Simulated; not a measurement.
RaSi$_{2}$

The calculation's input:

```
crystal:
  lattice:
    - [-1.7822439186, 1.7822439186, 5.9787528545]
    - [1.7822439186, -1.7822439186, 5.9787528545]
    - [1.7822439186, 1.7822439186, -5.9787528545]
  atoms:
    - { symbol: Ra, position: [0.0, 0.0, 0.0] }
    - { symbol: Si, position: [0.286245554, 0.286245554, 0.0] }
    - { symbol: Si, position: [0.713754446, 0.713754446, 0.0] }
basis:
  ecutwfc: 600
  ecutrho_ratio: 5
kpoints:
  mp_grid: { grid: [12, 12, 12] }
hamiltonian:
  xc: pbesol
scf:
  occupations: { method: gaussian, width: 0.05 }
output:
  forces: true
  stress: true
  eigenvalues: true
  write_density: true
  write_potential: true
  elf: true
  volumetric_format: npy
relax:
  f_tol: 0.01
  max_steps: 40
  cell: { stress_tol: 0.1, fix: [volume] }
```

Launched as:

```sh
dft run input.yaml --threads 4 --pin off --max-ram 4096MiB --backend cpu --events-out ev --progress --plain --runs-dir out
```

Below, planes, directions and counts refer to the conventional cell (a = 3.57 Å, b = 3.57 Å, c = 11.95 Å, α = 90.00°, β = 90.00°, γ = 90.00°).

The fields are those of the relaxed geometry.

Space group I4/mmm; started from the MoSi2 prototype, which need not be the ambient phase; changed on purpose from its base cell (volume × 1.040); computed pressure about −2 GPa in this cell.

Method: DFT PBEsol, scalar-relativistic, plane waves, PAW.

In a PAW calculation such maps are meaningful between the atoms, not at the nuclei.

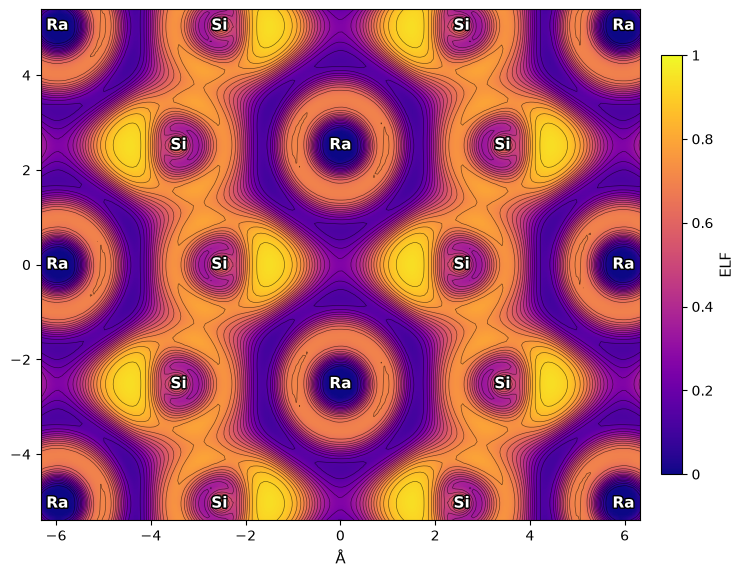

Figure 1. ELF on the (110) plane of the conventional cell.

What do the fields say about this system?

The plane passes through Ra and Si nuclei.
Ra–Si (3.42 Å): the ELF peaks at about 0.75 in the valence shell of Si, 1.0 Å from its nucleus, and drops to about 0.15 between the two atoms.
Ra–Si (3.59 Å): the ELF peaks at about 0.85 in the valence shell of Si, 1.0 Å from its nucleus, and drops to about 0.15 between the two atoms.
The features right at Ra lie inside the PAW spheres, where the map follows smoothed inner orbitals and isn't to be read closely.

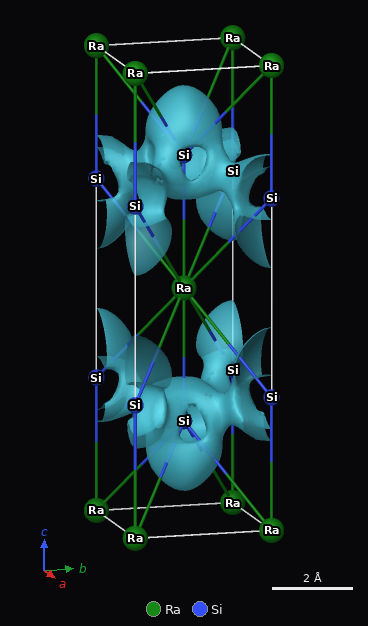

Figure 2. Isosurface of the electron localisation function at 0.7 (cyan), seen slightly off an axis. Only the valence region is drawn (cores and ρ < 0.01 e/Å³ removed). Sticks mark near contacts.

Where are the electrons localised?

The surface consists of sheets that run through the cell in two directions, counted in one cell of 6 atoms. Regions shared between cells count once.

Does the calculation make it a metal, or give it a gap?

It is metallic or semimetallic at this level of theory: no gap opens.

Run time: a run of the PBEsol fixed-volume relaxation behind this (3 atoms in its input) took 54 s of wall time on 4 threads of Arm Neoverse N1, with a peak memory of 0.8 GiB. The host was shared, so the time is rough. The program was a development build.
